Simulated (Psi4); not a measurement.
Run report: CH$_{2}$F$_{2}$, single-point calculation

CH$_{2}$F$_{2}$, SMILES FCF, computed with B3LYP/6-311+G**, RKS (Psi4 1.11).

The geometry comes from this level: PBE0-D4/def2-TZVP.

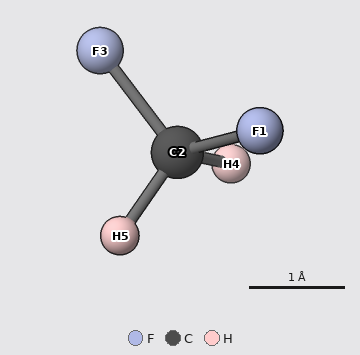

*The structure (ball-and-stick view, seen at a tilt; atoms are numbered from 1 in the order of the input).*

Input file (calc.py)
```python
import psi4

psi4.set_memory(1600000000)
psi4.set_num_threads(1)
psi4.set_output_file('run.log', False)

m = psi4.geometry("""
0 1
F     -1.073300     0.191200     0.698300
C      0.010100    -0.016900    -0.082300
F      1.090500    -0.179200     0.713200
H     -0.142700    -0.932900    -0.659500
H      0.165300     0.864200    -0.711100
symmetry c1
""")

psi4.set_options({
    'basis': '6-311+G**',
    'scf_type': 'df',
    'guess': 'sadno',
})

e_tot = psi4.energy("b3lyp")
print(f'b3lyp energy: {e_tot:.10f} Eh')
```

Machine: 1 thread of Intel Xeon (Granite Rapids), 64 GiB of memory available, shared host.

Run as:
```bash
python calc.py
```

Log
```
h
    h
    h

    -----------------------------------------------------------------------

    Memory:     1.5 GiB
    Threads:    1
                ecpint, einsums, f̶o̶r̶t̶e̶, gauxc, gcp, g̶d̶m̶a̶, geometric, g̶p̶u̶_̶d̶f̶c̶c̶,
                i̶n̶t̶e̶g̶r̶a̶t̶o̶r̶x̶x̶, i̶p̶i̶, libefp, m̶d̶i̶, m̶p̶2̶d̶, m̶r̶c̶c̶, ooo,
                o̶p̶e̶n̶f̶e̶r̶m̶i̶o̶n̶p̶s̶i̶4̶, pcmsolver, p̶s̶i̶4̶f̶o̶c̶k̶c̶i̶, p̶s̶i̶x̶a̶s̶,
                p̶y̶e̶i̶n̶s̶u̶m̶s̶, r̶e̶s̶p̶, s̶i̶m̶i̶n̶t̶, s̶n̶s̶m̶p̶2̶,
                v̶2̶r̶d̶m̶_̶c̶a̶s̶s̶c̶f̶

   => Loading Basis Set <=

    Name: 6-311+G**
    Role: ORBITAL
    Keyword: BASIS

         ---------------------------------------------------------
                                   SCF
                              RKS Reference
                        1 Threads,   1525 MiB Core
         ---------------------------------------------------------

  ==> Geometry <==

    Molecular point group: c1
    Full point group: C1

    Geometry (in Angstrom), charge = 0, multiplicity = 1:

       Center              X                  Y                   Z               Mass
    ------------   -----------------  -----------------  -----------------  -----------------
         F           -1.082350704635     0.192047042128     0.228271803451    18.998403162730
         C            0.001049295365    -0.016052957872    -0.552328196549    12.000000000000
         F            1.081449295365    -0.178352957872     0.243171803451    18.998403162730
         H           -0.151750704635    -0.932052957872    -1.129528196549     1.007825032230
         H            0.156249295365     0.865047042128    -1.181128196549     1.007825032230

  Running in c1 symmetry.

  Rotational constants: A =      1.66146  B =      0.35522  C =      0.31074 [cm^-1]
  Rotational constants: A =  49809.34438  B =  10649.09100  C =   9315.63596 [MHz]
  Nuclear repulsion =   77.468210530799951

  Charge       = 0
  Multiplicity = 1
  Electrons    = 26
  Nalpha       = 13
  Nbeta        = 13

  ==> Algorithm <==

  SCF Algorithm Type is DF.
  DIIS enabled.
  MOM disabled.
  Fractional occupation disabled.
  Guess Type is SADNO.
  Energy threshold   = 1.00e-06
  Density threshold  = 1.00e-06
  Integral threshold = 1.00e-12

  ==> Primary Basis <==

  Basis Set: 6-311+G**
    Blend: 6-311+G**
    Number of shells: 38
    Number of basis functions: 78
    Number of Cartesian functions: 81
    Spherical Harmonics?: true
    Max angular momentum: 2

  ==> DFT Potential <==

   => LibXC <=

    Version 7.1.2

   => Composite Functional: B3LYP <=

    B3LYP Hyb-GGA Exchange-Correlation Functional

    Deriv               =              1
    GGA                 =           TRUE
    Meta                =          FALSE

    Exchange Hybrid     =           TRUE
    MP2 Hybrid          =          FALSE

   => Exchange Functionals <=

    0.0800   Slater exchange
    0.7200         Becke 88

   => Exact (HF) Exchange <=

    0.2000               HF

   => Correlation Functionals <=

    0.1900   Vosko, Wilk & Nusair (VWN5_RPA)
    0.8100   Lee, Yang & Parr

   => LibXC Density Thresholds  <==

    XC_HYB_GGA_XC_B3LYP:  1.00E-15

   => Molecular Quadrature <=

    Radial Scheme          =       TREUTLER
    Pruning Scheme         =           NONE
    Nuclear Scheme         =       TREUTLER

    Blocking Scheme        =         OCTREE
    BS radius alpha        =              1
    Pruning alpha          =              1
    Radial Points          =             75
    Spherical Points       =            302
    Total Points           =         110147
    Total Blocks           =            886
    Max Points             =            256
    Max Functions          =             78
    Weights Tolerance      =       1.00E-15

   => Loading Basis Set <=

    Name: (6-311+G** AUX)
    Role: JKFIT
    Keyword: DF_BASIS_SCF

  ==> Integral Setup <==

  DFHelper Memory: AOs need 0.019 GiB; user supplied 0.901 GiB.
  SCF_SUBTYPE=INCORE selected. In-core MEM_DF algorithm will be used.
  Using in-core AOs.

  ==> MemDFJK: Density-Fitted J/K Matrices <==

    J tasked:                   Yes
    K tasked:                   Yes
    wK tasked:                   No
    Memory [MiB]:               922
    Algorithm:                 Core
    Schwarz Cutoff:           1E-12
    Mask sparsity (%):       0.7890
    Fitting Condition:        1E-10

   => Auxiliary Basis Set <=

  Basis Set: (6-311+G** AUX)
    Blend: HEAVY-AUG-CC-PVTZ-JKFIT
    Number of shells: 110
    Number of basis functions: 372
    Number of Cartesian functions: 463
    Spherical Harmonics?: true
    Max angular momentum: 4

  Cached 100.0% of DFT collocation blocks in 0.217 [GiB].

  Minimum eigenvalue in the overlap matrix is 3.1319876224E-03.
  Reciprocal condition number of the overlap matrix is 4.4246252628E-04.
    Using symmetric orthogonalization.

  ==> Pre-Iterations <==

   -------------------------------------------------------
    Irrep   Nso     Nmo     Nalpha   Nbeta   Ndocc  Nsocc
   -------------------------------------------------------
     A         78      78      13      13      13       0
   -------------------------------------------------------
    Total      78      78      13      13      13       0
   -------------------------------------------------------

  ==> Iterations <==

                           Total Energy        Delta E     RMS |[F,P]|

   @DF-RKS iter   1:  -238.06049341477564   -2.38060e+02   2.29838e-02 DIIS/ADIIS
   @DF-RKS iter   2:  -238.17176061407918   -1.11267e-01   2.08000e-02 DIIS/ADIIS
   @DF-RKS iter   3:  -238.95359677232508   -7.81836e-01   7.78803e-03 DIIS/ADIIS
   @DF-RKS iter   4:  -239.04948958696343   -9.58928e-02   3.18440e-03 DIIS/ADIIS
   @DF-RKS iter   5:  -239.06544544866910   -1.59559e-02   4.04360e-04 DIIS/ADIIS
   @DF-RKS iter   6:  -239.06584893309343   -4.03484e-04   4.91928e-05 DIIS
   @DF-RKS iter   7:  -239.06585421137254   -5.27828e-06   3.51185e-06 DIIS
   @DF-RKS iter   8:  -239.06585423419034   -2.28178e-08   3.79909e-07 DIIS
  Energy and wave function converged.

  ==> Post-Iterations <==

   Electrons on quadrature grid:
      Ntotal   =   25.9999747211 ; deviation = -2.528e-05

    Orbital Energies [Eh]
    ---------------------

    Doubly Occupied:

       1A    -24.699235     2A    -24.699234     3A    -10.342366
       4A     -1.273347     5A     -1.215138     6A     -0.721617
       7A     -0.565937     8A     -0.563189     9A     -0.560768
      10A     -0.440611    11A     -0.430383    12A     -0.419718
      13A     -0.360431

    Virtual:

      14A      0.006265    15A      0.027810    16A      0.034874
      17A      0.038417    18A      0.140834    19A      0.151061
      20A      0.159987    21A      0.174967    22A      0.214789
      23A      0.236987    24A      0.249921    25A      0.276338
      26A      0.279362    27A      0.309393    28A      0.322096
      29A      0.394288    30A      0.450363    31A      0.460951
      32A      0.571667    33A      0.586178    34A      0.616529
      35A      0.900218    36A      1.013530    37A      1.076709
      38A      1.240149    39A      1.305652    40A      1.318767
      41A      1.333376    42A      1.407144    43A      1.414530
      44A      1.480215    45A      1.567713    46A      1.579803
      47A      1.682136    48A      1.765625    49A      1.840609
      50A      1.872610    51A      1.935468    52A      2.085350
      53A      2.357145    54A      2.401461    55A      2.461965
      56A      2.750217    57A      2.925584    58A      3.109269
      59A      3.448293    60A      3.756452    61A      3.767176
      62A      3.795689    63A      3.844478    64A      3.858279
      65A      4.046203    66A      4.155127    67A      4.182484
      68A      4.694939    69A      4.886837    70A      6.241881
      71A      6.255778    72A      6.284159    73A      6.330140
      74A      6.504856    75A      6.703186    76A     23.699564
      77A     66.729215    78A     66.755295

    Final Occupation by Irrep:
              A
    DOCC [    13 ]
    NA   [    13 ]
    NB   [    13 ]

  @DF-RKS Final Energy:  -239.06585423419034

   => Energetics <=

    Nuclear Repulsion Energy =             77.4682105307999507
    One-Electron Energy =                -484.7581690893340465
    Two-Electron Energy =                 190.1423865938585323
    DFT Exchange-Correlation Energy =     -21.9182822695148189
    Empirical Dispersion Energy =           0.0000000000000000
    VV10 Nonlocal Energy =                  0.0000000000000000
    Total Energy =                       -239.0658542341903399

Computation Completed

Properties will be evaluated at   0.000000,   0.000000,   0.000000 [a0]

Properties computed using the SCF density matrix

 Multipole Moments:

 ------------------------------------------------------------------------------------
     Multipole            Electronic (a.u.)      Nuclear  (a.u.)        Total (a.u.)
 ------------------------------------------------------------------------------------

 L = 1.  Multiply by 2.5417464519 to convert [e a0] to [Debye]
 Dipole X            :         -0.0035294            0.0050676            0.0015383
 Dipole Y            :          0.0518657           -0.0757344           -0.0238686
 Dipole Z            :          1.7902740           -2.6109082           -0.8206342
 Magnitude           :                                                    0.8209826

 ------------------------------------------------------------------------------------

	total time  =          2 seconds =       0.03 minutes
```

Standard output
```
b3lyp energy: -239.0658542342 Eh
```

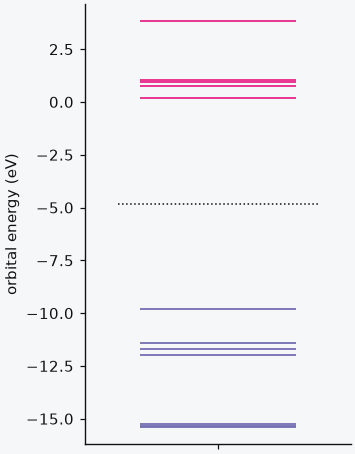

*Orbital energies near the frontier; the dotted line parts filled from empty levels, and levels within 0.02 eV of each other stand side by side.*

Highest filled −9.81 eV, lowest empty 0.17 eV, 9.98 eV apart.

Key numbers

| quantity | value |
| --- | --- |
| outcome | converged |
| total energy | −239.065854 hartree |
| basis functions | 78 |
| HOMO | −9.81 eV |
| LUMO | 0.17 eV |
| dipole moment | 2.09 D |
| wall time | 3.6 s |
| peak memory | 0.43 GiB |
